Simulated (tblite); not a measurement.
# Run report: C₇H₁₄Si, geometry relaxation

C₇H₁₄Si, SMILES C=C[SiH]1CCCCC1, computed with GFN2-xTB geometry optimisation, gas phase (tblite 0.8.0).

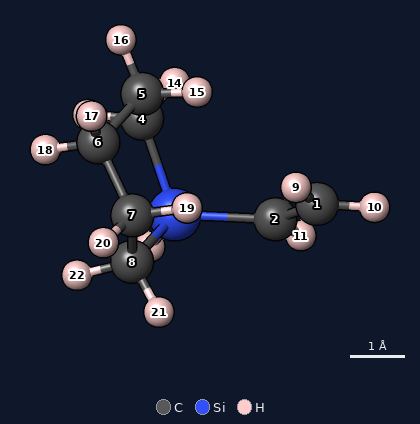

Fig. 1: The structure as given in the input (ball-and-stick view, seen at an oblique angle; atoms are numbered from 1 in the order of the input). Bond lengths as drawn: C–C 1.33 to 1.53 Å, C–H 1.08 to 1.10 Å, C–Si 1.89 to 1.91 Å and H–Si 1.47 Å.

### Summary

```json
{"quantity": "outcome", "value": "converged"}
{"quantity": "total energy", "value": "−647.9140 eV"}
{"quantity": "hardware", "value": "1 CPU thread, shared host"}
{"quantity": "peak memory", "value": "0.18 GiB"}
```

### Input
```
{"job": {"xc": "GFN2-xTB", "basis": "xTB", "kind": "relax"}, "charge": 0, "multiplicity": 1}
C      2.517300    -1.014200     0.559600
C      2.419100     0.030900    -0.259100
Si     0.807800     0.800900    -0.884900
C     -0.156300     1.635700     0.532400
C     -0.959300     0.610000     1.329600
C     -1.913400    -0.197800     0.451900
C     -1.199400    -1.182200    -0.471900
C     -0.410400    -0.489100    -1.580900
H      1.643500    -1.544600     0.944300
H      3.474200    -1.398200     0.886700
H      3.346200     0.508000    -0.602200
H      1.152900     1.786300    -1.925900
H     -0.844100     2.377000     0.121300
H      0.513000     2.172100     1.206500
H     -0.274900    -0.071900     1.840100
H     -1.540200     1.124800     2.101100
H     -2.595900    -0.757100     1.097800
H     -2.515500     0.488200    -0.149800
H     -0.526900    -1.805200     0.122100
H     -1.943800    -1.848000    -0.919800
H      0.106800    -1.241900    -2.177400
H     -1.114800     0.007800    -2.251000
```

The first line tells a small driver script what to run in tblite; the rest is the geometry in Å.

Command:
```bash
OMP_NUM_THREADS=1 python <driver script> task.json out
```

### What the program printed
```
step      E/eV     max force
  0    -647.90485    0.488
  1    -647.91043    0.251
  2    -647.91283    0.198
  3    -647.91359    0.125
  4    -647.91385    0.051
  5    -647.91397    0.028
  6    -647.91400    0.019
  7    -647.91401    0.007
  8    -647.91402    0.007
  9    -647.91402    0.005
 10    -647.91402    0.004
```

### Trajectory as extended XYZ (Å, eV, eV/Å), 5 of the 11 frames kept, from step=0 to step=10
```
22
Properties=species:S:1:pos:R:3:forces:R:3 step=0 energy=-647.90485
C     2.5173   -1.0142    0.5596   -0.1990   0.1310  -0.1160
C     2.4191    0.0309   -0.2591    0.2170  -0.1490   0.1290
Si    0.8078    0.8009   -0.8849    0.0330   0.0010   0.0010
C    -0.1563    1.6357    0.5324    0.0000   0.0020  -0.0030
C    -0.9593    0.6100    1.3296    0.0020   0.0060  -0.0010
C    -1.9134   -0.1978    0.4519    0.0040   0.0000   0.0030
C    -1.1994   -1.1822   -0.4719    0.0000   0.0020  -0.0010
C    -0.4104   -0.4891   -1.5809    0.0010  -0.0010   0.0000
H     1.6435   -1.5446    0.9443    0.3690   0.2560  -0.1900
H     3.4742   -1.3982    0.8867   -0.0730  -0.0100   0.0060
H     3.3462    0.5080   -0.6022   -0.3470  -0.2290   0.1700
H     1.1529    1.7863   -1.9259   -0.0040   0.0000   0.0010
H    -0.8441    2.3770    0.1213    0.0030  -0.0050   0.0030
H     0.5130    2.1721    1.2065   -0.0030  -0.0050  -0.0070
H    -0.2749   -0.0719    1.8401   -0.0050   0.0020  -0.0010
H    -1.5402    1.1248    2.1011    0.0010   0.0000   0.0000
H    -2.5959   -0.7571    1.0978    0.0010   0.0010  -0.0010
H    -2.5155    0.4882   -0.1498    0.0020  -0.0030   0.0020
H    -0.5269   -1.8052    0.1221   -0.0040   0.0010  -0.0010
H    -1.9438   -1.8480   -0.9198    0.0010  -0.0010  -0.0010
H     0.1068   -1.2419   -2.1774    0.0000   0.0060   0.0040
H    -1.1148    0.0078   -2.2510    0.0030  -0.0030   0.0040
22
Properties=species:S:1:pos:R:3:forces:R:3 step=2 energy=-647.91283
C     2.5156   -1.0127    0.5581    0.1340   0.1010  -0.0790
C     2.4220    0.0291   -0.2573   -0.1800  -0.0660   0.0500
Si    0.8097    0.8005   -0.8845    0.0140  -0.0110   0.0090
C    -0.1562    1.6357    0.5322    0.0090  -0.0070  -0.0080
C    -0.9592    0.6102    1.3295    0.0010   0.0010  -0.0020
C    -1.9132   -0.1978    0.4520    0.0010   0.0000   0.0000
C    -1.1994   -1.1822   -0.4719    0.0020   0.0020   0.0000
C    -0.4102   -0.4891   -1.5808    0.0120   0.0070   0.0080
H     1.6541   -1.5366    0.9382   -0.0170   0.0330  -0.0300
H     3.4702   -1.3982    0.8866   -0.0080  -0.0210   0.0150
H     3.3362    0.5006   -0.5967    0.0220  -0.0370   0.0320
H     1.1528    1.7863   -1.9259    0.0010  -0.0030   0.0030
H    -0.8440    2.3769    0.1214    0.0030  -0.0030  -0.0030
H     0.5129    2.1719    1.2063    0.0000  -0.0010  -0.0010
H    -0.2751   -0.0718    1.8400   -0.0030   0.0000   0.0010
H    -1.5402    1.1248    2.1011    0.0010   0.0020  -0.0010
H    -2.5959   -0.7571    1.0978    0.0010   0.0000   0.0000
H    -2.5155    0.4880   -0.1497    0.0010  -0.0010   0.0010
H    -0.5271   -1.8052    0.1220   -0.0020  -0.0010   0.0010
H    -1.9437   -1.8480   -0.9199    0.0010   0.0010  -0.0010
H     0.1068   -1.2417   -2.1773    0.0010   0.0000   0.0010
H    -1.1147    0.0077   -2.2509    0.0050   0.0020   0.0040
22
Properties=species:S:1:pos:R:3:forces:R:3 step=5 energy=-647.91397
C     2.5193   -1.0111    0.5566   -0.0040   0.0000  -0.0020
C     2.4163    0.0289   -0.2571    0.0150  -0.0120   0.0110
Si    0.8090    0.8005   -0.8845   -0.0250   0.0110  -0.0080
C    -0.1558    1.6354    0.5319   -0.0040   0.0020   0.0050
C    -0.9591    0.6103    1.3294    0.0000   0.0000   0.0000
C    -1.9131   -0.1978    0.4520    0.0010   0.0000   0.0000
C    -1.1992   -1.1821   -0.4719    0.0010  -0.0010   0.0010
C    -0.4097   -0.4888   -1.5805   -0.0050  -0.0050  -0.0010
H     1.6556   -1.5330    0.9353   -0.0080   0.0060  -0.0090
H     3.4709   -1.3995    0.8875    0.0210  -0.0010   0.0000
H     3.3342    0.4971   -0.5937   -0.0090  -0.0040   0.0060
H     1.1530    1.7860   -1.9256    0.0030  -0.0010   0.0010
H    -0.8438    2.3766    0.1212    0.0020  -0.0020  -0.0030
H     0.5130    2.1718    1.2061    0.0020  -0.0010  -0.0020
H    -0.2752   -0.0718    1.8401   -0.0010  -0.0010   0.0010
H    -1.5401    1.1249    2.1010    0.0020   0.0020  -0.0020
H    -2.5958   -0.7571    1.0978    0.0020   0.0000   0.0000
H    -2.5154    0.4880   -0.1496    0.0000   0.0000   0.0000
H    -0.5272   -1.8053    0.1221    0.0000  -0.0010   0.0020
H    -1.9436   -1.8479   -0.9200    0.0020   0.0030  -0.0020
H     0.1069   -1.2416   -2.1772    0.0030   0.0010   0.0020
H    -1.1143    0.0078   -2.2505    0.0030   0.0020   0.0020
22
Properties=species:S:1:pos:R:3:forces:R:3 step=8 energy=-647.91402
C     2.5197   -1.0114    0.5567    0.0010  -0.0030   0.0010
C     2.4161    0.0285   -0.2567   -0.0030   0.0000   0.0010
Si    0.8079    0.8009   -0.8848    0.0060  -0.0030   0.0030
C    -0.1560    1.6355    0.5321    0.0000   0.0010  -0.0010
C    -0.9591    0.6103    1.3294   -0.0010   0.0000   0.0010
C    -1.9131   -0.1978    0.4520    0.0000   0.0000   0.0000
C    -1.1992   -1.1821   -0.4718    0.0000  -0.0010   0.0000
C    -0.4100   -0.4891   -1.5805    0.0000   0.0010   0.0000
H     1.6551   -1.5325    0.9345   -0.0020  -0.0020  -0.0030
H     3.4720   -1.3995    0.8874    0.0000   0.0030  -0.0040
H     3.3338    0.4967   -0.5932   -0.0020   0.0030   0.0010
H     1.1532    1.7860   -1.9255    0.0020   0.0010   0.0000
H    -0.8437    2.3765    0.1209   -0.0020   0.0020   0.0000
H     0.5131    2.1718    1.2060    0.0010   0.0000  -0.0010
H    -0.2753   -0.0718    1.8402    0.0000   0.0000   0.0010
H    -1.5400    1.1251    2.1009   -0.0010   0.0020   0.0000
H    -2.5957   -0.7571    1.0978    0.0010   0.0000   0.0010
H    -2.5154    0.4879   -0.1496    0.0000   0.0000   0.0000
H    -0.5272   -1.8054    0.1223    0.0000  -0.0010   0.0010
H    -1.9435   -1.8477   -0.9201   -0.0010   0.0000  -0.0010
H     0.1071   -1.2415   -2.1771    0.0020   0.0000   0.0010
H    -1.1141    0.0080   -2.2505   -0.0020   0.0000  -0.0010
22
Properties=species:S:1:pos:R:3:forces:R:3 step=10 energy=-647.91402
C     2.5197   -1.0117    0.5568   -0.0010   0.0000  -0.0020
C     2.4160    0.0284   -0.2565   -0.0020   0.0030  -0.0010
Si    0.8081    0.8008   -0.8847    0.0010   0.0000   0.0000
C    -0.1561    1.6356    0.5321    0.0010   0.0000  -0.0020
C    -0.9591    0.6103    1.3295    0.0000   0.0010   0.0000
C    -1.9131   -0.1978    0.4520    0.0000   0.0000   0.0000
C    -1.1992   -1.1822   -0.4718    0.0000   0.0000  -0.0010
C    -0.4100   -0.4891   -1.5805    0.0020   0.0010   0.0000
H     1.6549   -1.5325    0.9342    0.0010  -0.0040  -0.0010
H     3.4723   -1.3993    0.8872    0.0000  -0.0010  -0.0010
H     3.3336    0.4969   -0.5931   -0.0010   0.0020   0.0020
H     1.1534    1.7860   -1.9255    0.0010  -0.0020   0.0020
H    -0.8438    2.3766    0.1209    0.0000   0.0000   0.0010
H     0.5133    2.1718    1.2059    0.0000   0.0000  -0.0010
H    -0.2753   -0.0718    1.8402   -0.0010   0.0010   0.0010
H    -1.5400    1.1253    2.1009   -0.0010   0.0010   0.0000
H    -2.5956   -0.7571    1.0979    0.0000   0.0000   0.0010
H    -2.5153    0.4879   -0.1497    0.0000   0.0000   0.0000
H    -0.5273   -1.8055    0.1224   -0.0010  -0.0010   0.0000
H    -1.9435   -1.8477   -0.9202   -0.0010  -0.0010   0.0000
H     0.1073   -1.2415   -2.1770    0.0000   0.0000   0.0010
H    -1.1142    0.0080   -2.2505    0.0000  -0.0020   0.0000
```

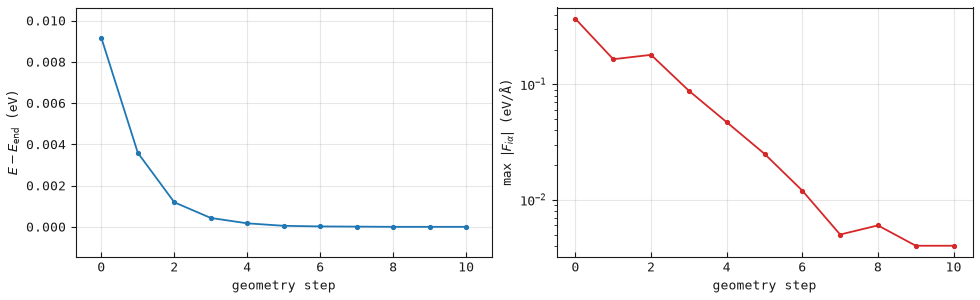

Fig. 2: Progress of the relaxation, step by step (steps are counted from 0).

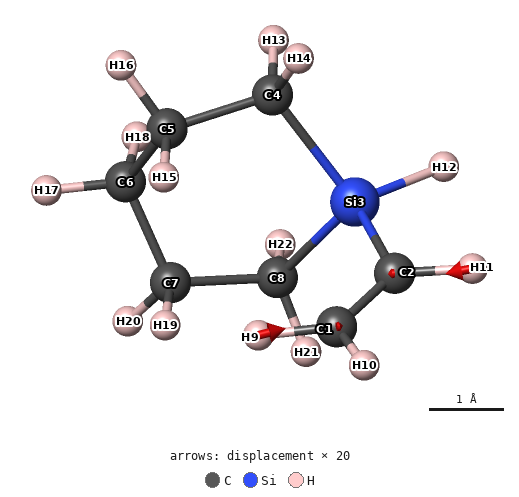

Fig. 3: The starting structure with the displacements as red arrows, magnified 20 times (ball-and-stick view, seen at a tilt). The two geometries are laid on each other by the best rigid fit. The largest moves after the best rigid fit, 0.019 Å, are those of H9 and H11. Largest moves by element: H 0.019 Å, C 0.005 Å. Si stays in place. Distances before and after: C1–H9 1.092 → 1.078 Å, C2–H11 1.098 → 1.084 Å, C1–C2 1.331 → 1.324 Å. The energy falls by 0.009 eV in 10 geometry steps. Largest force component: 0.37 eV/Å at the start, 0.004 eV/Å at the end. (Atoms are counted from 1 in the order of the input.)

The GFN2-xTB geometry optimisation behind this (22 atoms in its input) took 0.13 s on one thread of Arm Neoverse N1. The machine was shared with other jobs.
